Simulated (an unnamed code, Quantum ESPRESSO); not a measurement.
# STM maps of BP(110), 5 layers, part 2 of 4

Aim: filled- and empty-state images of BP(110), 5 layers in the Tersoff-Hamann picture.

Quantum ESPRESSO 7.5; plane-wave DFT, PBE, GBRV ultrasoft pseudopotentials; geometry and cross-check by the unnamed code with PAW datasets.

So far. Step 2 (Relaxation with the unnamed code): The relaxation lowers the energy by 155 meV an atom. Held were the atoms numbered 5 and 6; the forces quoted are those on the free ones.

### 3. Self-consistent run

Both faces are alike, so no dipole correction is needed.

Level of this step: plane-wave DFT, PBE, GBRV ultrasoft pseudopotentials (Quantum ESPRESSO 7.5).

Input file scf.in:

```
&control
  prefix = 'scf'
  outdir = './out'
  pseudo_dir = './pseudo'
  calculation = 'scf'
  tprnfor = .true.
/
&system
  ibrav = 0
  nat = 10
  ntyp = 2
  ecutwfc = 40
  ecutrho = 200
  occupations = 'smearing'
  smearing = 'gaussian'
  degauss = 0.01
/
&electrons
  conv_thr = 1e-07
  mixing_beta = 0.4
  electron_maxstep = 120
  mixing_mode = 'local-TF'
/
ATOMIC_SPECIES
  B   10.8100  b_pbe_v1.4.uspp.F.UPF
  P   30.9738  p_pbe_v1.5.uspp.F.UPF
CELL_PARAMETERS angstrom
  4.55000000000000 0.00000000000000 0.00000000000000
  0.00000000000000 3.21733585440000 0.00000000000000
  0.00000000000000 0.00000000000000 22.43467170880000
ATOMIC_POSITIONS crystal
  B   0.056176609472 -0.000000000000 0.372073956322
  P   0.262756567211 0.500000000000 0.350299693112
  B   0.498512797503 0.500000000000 0.427679555851
  P   0.742513804231 0.000000000000 0.427923903938
  B   0.000000000000 0.000000000000 0.500000000000
  P   0.250000000000 0.500000000000 0.500000000000
  B   0.498512797503 0.500000000000 0.572320444149
  P   0.742513804231 0.000000000000 0.572076096062
  B   0.056176609472 -0.000000000000 0.627926043678
  P   0.262756567211 0.500000000000 0.649700306888
K_POINTS automatic
  4 6 1 0 0 0
```

Started as:

```bash
OMP_NUM_THREADS=1 mpirun -n 2 pw.x -nk 2 -in scf.in > scf.out
```

The log of the run:

```text
Program PWSCF v.7.5 starts
[citation notice left out]

     Parallel version (MPI & OpenMP), running on       2 processor cores
     Number of MPI processes:                 2
     Threads/MPI process:                     1

     MPI processes distributed on     1 nodes
[...]
Current dimensions of program PWSCF are:
     Max number of different atomic species (ntypx) = 10
     Max number of k-points (npk) =  40000
     Max angular momentum in pseudopotentials (lmaxx) =  4
     Message from routine setup:
     using ibrav=0 with symmetry is DISCOURAGED, use correct ibrav instead

     K-points division:     npool     =       2
     Subspace diagonalization in iterative solution of the eigenvalue problem:
     a serial algorithm will be used

     G-vector sticks info
     --------------------
     sticks:   dense  smooth     PW     G-vecs:    dense   smooth      PW
     Sum         837     671    203               105983    75753   12679

     Using Slab Decomposition

     bravais-lattice index     =            0
     lattice parameter (alat)  =       8.5983  a.u.
     unit-cell volume          =    2216.2774 (a.u.)^3
     number of atoms/cell      =           10
     number of atomic types    =            2
     number of electrons       =        40.00
     number of Kohn-Sham states=           24
     kinetic-energy cutoff     =      40.0000  Ry
     charge density cutoff     =     200.0000  Ry
     scf convergence threshold =      1.0E-07
     mixing beta               =       0.4000
     number of iterations used =            8  local-TF  mixing
     Exchange-correlation=  SLA  PW   PBX  PBC
                           (   1   4   3   4   0   0   0)

     celldm(1)=   8.598254  celldm(2)=   0.000000  celldm(3)=   0.000000
     celldm(4)=   0.000000  celldm(5)=   0.000000  celldm(6)=   0.000000

     crystal axes: (cart. coord. in units of alat)
               a(1) = (   1.000000   0.000000   0.000000 )
               a(2) = (   0.000000   0.707107   0.000000 )
               a(3) = (   0.000000   0.000000   4.930697 )

     reciprocal axes: (cart. coord. in units 2 pi/alat)
               b(1) = (  1.000000  0.000000  0.000000 )
               b(2) = (  0.000000  1.414214  0.000000 )
               b(3) = (  0.000000  0.000000  0.202811 )

     PseudoPot. # 1 for B  read from file:
     ./pseudo/b_pbe_v1.4.uspp.F.UPF
     Pseudo is Ultrasoft + core correction, Zval =  3.0
     Generated by new atomic code, or converted to UPF format
     Using radial grid of  781 points,  4 beta functions with:
                l(1) =   0
                l(2) =   0
                l(3) =   1
                l(4) =   1
     Q(r) pseudized with  8 coefficients,  rinner =    1.100   1.100   1.100

     PseudoPot. # 2 for P  read from file:
     ./pseudo/p_pbe_v1.5.uspp.F.UPF
     Pseudo is Ultrasoft + core correction, Zval =  5.0
     Generated by new atomic code, or converted to UPF format
     Using radial grid of  903 points,  6 beta functions with:
                l(1) =   0
                l(2) =   0
                l(3) =   1
                l(4) =   1
                l(5) =   2
                l(6) =   2
     Q(r) pseudized with  8 coefficients,  rinner =    1.300   1.300   1.300
                                                       1.300   1.300

     atomic species   valence    mass     pseudopotential
     B                 3.00    10.81000     B ( 1.00)
     P                 5.00    30.97380     P ( 1.00)

      4 Sym. Ops. (no inversion) found

   Cartesian axes

     site n.     atom                  positions (alat units)
         1        B      tau(   1) = (   0.0561766   0.0000000   1.8345840  )
         2        P      tau(   2) = (   0.2627566   0.3535534   1.7272217  )
         3        B      tau(   3) = (   0.4985128   0.3535534   2.1087583  )
         4        P      tau(   4) = (   0.7425138   0.0000000   2.1099631  )
         5        B      tau(   5) = (   0.0000000   0.0000000   2.4653485  )
         6        P      tau(   6) = (   0.2500000   0.3535534   2.4653485  )
         7        B      tau(   7) = (   0.4985128   0.3535534   2.8219387  )
         8        P      tau(   8) = (   0.7425138   0.0000000   2.8207339  )
         9        B      tau(   9) = (   0.0561766   0.0000000   3.0961131  )
        10        P      tau(  10) = (   0.2627566   0.3535534   3.2034754  )

     number of k points=    12  Gaussian smearing, width (Ry)=  0.0100
                       cart. coord. in units 2pi/alat
        k(    1) = (   0.0000000   0.0000000   0.0000000), wk =   0.0833333
        k(    2) = (   0.0000000   0.2357023   0.0000000), wk =   0.1666667
        k(    3) = (   0.0000000   0.4714045   0.0000000), wk =   0.1666667
        k(    4) = (   0.0000000  -0.7071068   0.0000000), wk =   0.0833333
        k(    5) = (   0.2500000   0.0000000   0.0000000), wk =   0.1666667
        k(    6) = (   0.2500000   0.2357023   0.0000000), wk =   0.3333333
        k(    7) = (   0.2500000   0.4714045   0.0000000), wk =   0.3333333
        k(    8) = (   0.2500000  -0.7071068   0.0000000), wk =   0.1666667
        k(    9) = (  -0.5000000   0.0000000   0.0000000), wk =   0.0833333
        k(   10) = (  -0.5000000   0.2357023   0.0000000), wk =   0.1666667
        k(   11) = (  -0.5000000   0.4714045   0.0000000), wk =   0.1666667
        k(   12) = (  -0.5000000  -0.7071068   0.0000000), wk =   0.0833333

     Dense  grid:   105983 G-vectors     FFT dimensions: (  40,  27, 192)

     Smooth grid:    75753 G-vectors     FFT dimensions: (  36,  25, 180)

     Initial potential from superposition of free atoms

     starting charge      39.9978, renormalised to      40.0000

     negative rho (up, down):  1.062E-04 0.000E+00
     Starting wfcs are   40 randomized atomic wfcs

     Self-consistent Calculation

     iteration #  1     ecut=    40.00 Ry     beta= 0.40
     Davidson diagonalization with overlap
     ethr =  1.00E-02,  avg # of iterations =  3.0

     negative rho (up, down):  6.154E-08 0.000E+00

     total energy              =    -109.67617565 Ry
     estimated scf accuracy    <       0.61327057 Ry

     iteration #  2     ecut=    40.00 Ry     beta= 0.40
[...]
total energy              =    -109.54614829 Ry
     estimated scf accuracy    <       0.32649356 Ry

     iteration #  3     ecut=    40.00 Ry     beta= 0.40
[...]
total energy              =    -109.60396292 Ry
     estimated scf accuracy    <       0.03448595 Ry

     iteration #  4     ecut=    40.00 Ry     beta= 0.40
[...]
total energy              =    -109.60351777 Ry
     estimated scf accuracy    <       0.01841959 Ry

     iteration #  5     ecut=    40.00 Ry     beta= 0.40
[...]
total energy              =    -109.60246854 Ry
     estimated scf accuracy    <       0.03394557 Ry

     iteration #  6     ecut=    40.00 Ry     beta= 0.40
[...]
total energy              =    -109.60221989 Ry
     estimated scf accuracy    <       0.00895050 Ry

     iteration #  7     ecut=    40.00 Ry     beta= 0.40
[...]
total energy              =    -109.60520421 Ry
     estimated scf accuracy    <       0.03229439 Ry

     iteration #  8     ecut=    40.00 Ry     beta= 0.40
[...]
negative rho (up, down):  1.210E-04 0.000E+00

[...]
total energy              =    -109.59713858 Ry
     estimated scf accuracy    <       0.01286881 Ry

     iteration #  9     ecut=    40.00 Ry     beta= 0.40
[...]
negative rho (up, down):  1.432E-03 0.000E+00

[...]
total energy              =    -109.60568577 Ry
     estimated scf accuracy    <       0.02353043 Ry

     iteration # 10     ecut=    40.00 Ry     beta= 0.40
[...]
negative rho (up, down):  1.871E-03 0.000E+00

[...]
total energy              =    -109.59844596 Ry
     estimated scf accuracy    <       0.01241246 Ry

     iteration # 11     ecut=    40.00 Ry     beta= 0.40
[...]
negative rho (up, down):  1.383E-03 0.000E+00

[...]
total energy              =    -109.60329410 Ry
     estimated scf accuracy    <       0.00230767 Ry

     iteration # 12     ecut=    40.00 Ry     beta= 0.40
[...]
negative rho (up, down):  3.073E-04 0.000E+00

[...]
total energy              =    -109.60290167 Ry
     estimated scf accuracy    <       0.00183701 Ry

     iteration # 13     ecut=    40.00 Ry     beta= 0.40
[...]
negative rho (up, down):  3.096E-04 0.000E+00

[...]
total energy              =    -109.60263914 Ry
     estimated scf accuracy    <       0.00074827 Ry

     iteration # 14     ecut=    40.00 Ry     beta= 0.40
[...]
negative rho (up, down):  2.282E-04 0.000E+00

[...]
total energy              =    -109.60276899 Ry
     estimated scf accuracy    <       0.00002005 Ry

     iteration # 15     ecut=    40.00 Ry     beta= 0.40
[...]
negative rho (up, down):  2.442E-04 0.000E+00

[...]
total energy              =    -109.60280973 Ry
     estimated scf accuracy    <       0.00000967 Ry

     iteration # 16     ecut=    40.00 Ry     beta= 0.40
[...]
negative rho (up, down):  2.591E-04 0.000E+00

[...]
total energy              =    -109.60280720 Ry
     estimated scf accuracy    <       0.00000494 Ry

     iteration # 17     ecut=    40.00 Ry     beta= 0.40
[...]
negative rho (up, down):  2.661E-04 0.000E+00

[...]
total energy              =    -109.60280874 Ry
     estimated scf accuracy    <       0.00000130 Ry

     iteration # 18     ecut=    40.00 Ry     beta= 0.40
[...]
negative rho (up, down):  2.701E-04 0.000E+00

[...]
End of self-consistent calculation

          k = 0.0000 0.0000 0.0000 (  9433 PWs)   bands (ev):

   -15.2420 -14.0367 -12.2854 -10.9727 -10.6958  -8.5258  -7.5116  -6.0400
    -5.8375  -4.9779  -4.1318  -3.9640  -3.3431  -3.3415  -2.8495  -2.0732
    -1.0665  -1.0377  -0.5388  -0.4878   1.3048   1.7550   2.2240   2.7158

          k = 0.0000 0.2357 0.0000 (  9480 PWs)   bands (ev):

   -14.9138 -13.7166 -11.9747 -10.7166 -10.5634  -8.3784  -7.4841  -5.9782
    -5.5830  -5.5196  -4.8228  -4.6805  -3.7327  -3.4538  -3.0878  -3.0564
    -2.3040  -2.1506  -1.1283  -1.0559   1.2274   2.3426   2.8045   3.1091

          k = 0.0000 0.4714 0.0000 (  9490 PWs)   bands (ev):

   -13.9538 -12.7911 -11.1728 -10.8220 -10.3081  -8.0414  -7.9694  -6.9249
    -6.3129  -5.6322  -5.2838  -4.6559  -4.6336  -4.6199  -4.0723  -3.2363
    -3.1901  -2.6628  -1.9152  -1.3467   0.6085   1.2497   2.2729   2.2990

          k = 0.0000-0.7071 0.0000 (  9460 PWs)   bands (ev):

   -12.6125 -12.3090 -11.6863 -10.9837 -10.2208  -8.1705  -7.4571  -7.1323
    -6.7844  -6.7326  -5.6214  -5.2253  -4.9413  -4.2429  -4.0757  -3.3027
    -3.1424  -3.0960  -1.6995  -1.1453   0.0864   0.1650   1.5822   2.6356

          k = 0.2500 0.0000 0.0000 (  9431 PWs)   bands (ev):

   -14.8770 -13.7121 -12.2221 -12.0307 -11.5590  -7.9561  -7.5717  -6.6345
    -4.9379  -4.2587  -4.2543  -3.7976  -3.0729  -2.6295  -2.4362  -2.0161
    -1.4773  -1.4478  -1.1925  -0.5634   1.0253   1.7863   2.0785   3.0103

          k = 0.2500 0.2357 0.0000 (  9447 PWs)   bands (ev):

   -14.5539 -13.3969 -11.9545 -11.7394 -11.2853  -7.7498  -7.4591  -6.7707
    -5.1302  -5.0663  -4.6566  -4.0209  -3.7160  -3.6439  -3.2740  -3.0235
    -2.4553  -2.1816  -1.0326  -0.7959   1.2073   1.8501   3.3731   3.5418

[...]
the Fermi energy is    -0.1980 ev

!    total energy              =    -109.60280889 Ry
     estimated scf accuracy    <       0.00000004 Ry
     smearing contrib. (-TS)   =      -0.00000650 Ry
     internal energy E=F+TS    =    -109.60280240 Ry

     The total energy is F=E-TS. E is the sum of the following terms:
     one-electron contribution =   -1096.41177822 Ry
     hartree contribution      =     557.77375912 Ry
     xc contribution           =     -44.47393328 Ry
     ewald contribution        =     473.50914998 Ry

     convergence has been achieved in  18 iterations

     negative rho (up, down):  2.701E-04 0.000E+00

     Forces acting on atoms (cartesian axes, Ry/au):

     atom    1 type  1   force =    -0.00021818    0.00000000    0.00008081
     atom    2 type  2   force =    -0.00036555    0.00000000    0.00027896
     atom    3 type  1   force =     0.00029797   -0.00000000   -0.00033249
     atom    4 type  2   force =     0.00004209    0.00000000    0.00013744
     atom    5 type  1   force =     0.00221401    0.00000000    0.00000000
     atom    6 type  2   force =    -0.00172668    0.00000000    0.00000000
     atom    7 type  1   force =     0.00029797    0.00000000    0.00033249
     atom    8 type  2   force =     0.00004209    0.00000000   -0.00013744
     atom    9 type  1   force =    -0.00021818    0.00000000   -0.00008081
     atom   10 type  2   force =    -0.00036555    0.00000000   -0.00027896

     Total force =     0.002976     Total SCF correction =     0.000345
     SCF correction compared to forces is large: reduce conv_thr to get better values

[...]
=------------------------------------------------------------------------------=
   JOB DONE.
=------------------------------------------------------------------------------=
```

Numbers from this step:

```
free energy  : -1491.2222 eV
Fermi energy : -0.198 eV
```

### 4. Potential by pp.x

The electrostatic potential (plot_num = 11) is written and averaged over planes.

Input file pot.in:

```
&inputpp
  prefix = 'scf'
  outdir = './out'
  filplot = 'pot.dat'
  plot_num = 11
/
```

Started as:

```bash
OMP_NUM_THREADS=1 mpirun -n 2 pp.x -in pot.in > pot.out
```

The log of the run:

```text
[banner, memory and clock lines left out]
Program POST-PROC v.7.5 starts

          URL

     ./out/scf.save/

     IMPORTANT: XC functional enforced from input :
     Exchange-correlation= PBE
                           (   1   4   3   4   0   0   0)
     Any further DFT definition will be discarded
     Please, verify this is what you really want

     negative rho (up, down):  2.701E-04 0.000E+00

     Calling punch_plot, plot_num =  11
     Writing data to file  pot.dat
     Message from routine chdens:
     namelist plot not found or invalid, exiting
```

Read from the output:

```
slope of the potential above                                          : 5.18e-5 eV/Å
upper vacuum line continued to the top atoms, over the Fermi level    : 5.398 eV
slope of the potential below                                          : -3.50e-5 eV/Å
lower vacuum line continued to the bottom atoms, over the Fermi level : 5.398 eV
vacuum level at the upper face over a Fermi level inside the gap      : 5.398 eV
vacuum level at the lower face over a Fermi level inside the gap      : 5.398 eV
```

The potential energy, planar mean oscillates, so the rows of the table below give means over windows of 1.52 Å about each position, cut where the curve ends. Its maxima inside the range that stand out by 2 % of the span (Å: eV): 8.9: -3.67, 10.4: -2.58, 12.0: -2.58, 13.6: -3.67. Its minima: 8.1: -9.82, 9.6: -12.7, 11.2: -12.7, 12.9: -12.7, 14.4: -9.82.

Electrostatic potential energy of an electron; zero at the Fermi level, which the smearing puts inside the gap. The potential energy, planar mean by z; means over each step:

```csv
z (Å),"potential energy, planar mean (eV)"
0.76,5.40
2.28,5.40
3.80,5.40
5.32,5.35
6.84,2.25
8.36,-6.81
9.88,-7.71
11.40,-7.76
12.92,-8.03
14.44,-6.40
15.96,4.17
17.48,5.38
19.00,5.40
20.52,5.40
22.04,5.40
```

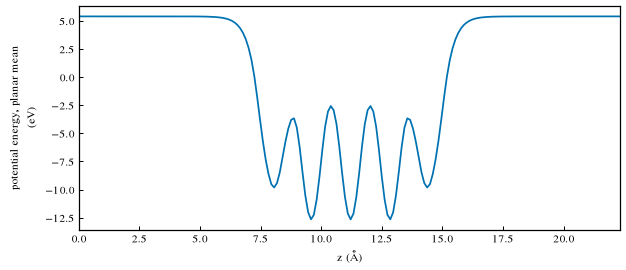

Potential energy, planar mean against z.

The vacuum is flat to 0.1 meV/Å, so its level is well defined. Inside the slab the curve depends on the local part of the pseudopotentials; only the vacuum level has a meaning of its own.

(Continued in part 3 of 4.)

[Logs are printed without paths, hosts, clocks, repeated set-up lines and the standing remarks that a program may print on its own settings, such as how far it seeks lower states.]

[Hosts, paths, dates, database ids (printed as entryN), source tags and the programs' standing remarks are cut or masked in the printed files.]

[Maps of the electrostatic potential energy from the unnamed code leave out the sawtooth potential of an applied field or a dipole correction, so their vacuum need not be flat; planar profiles and work functions include it.]
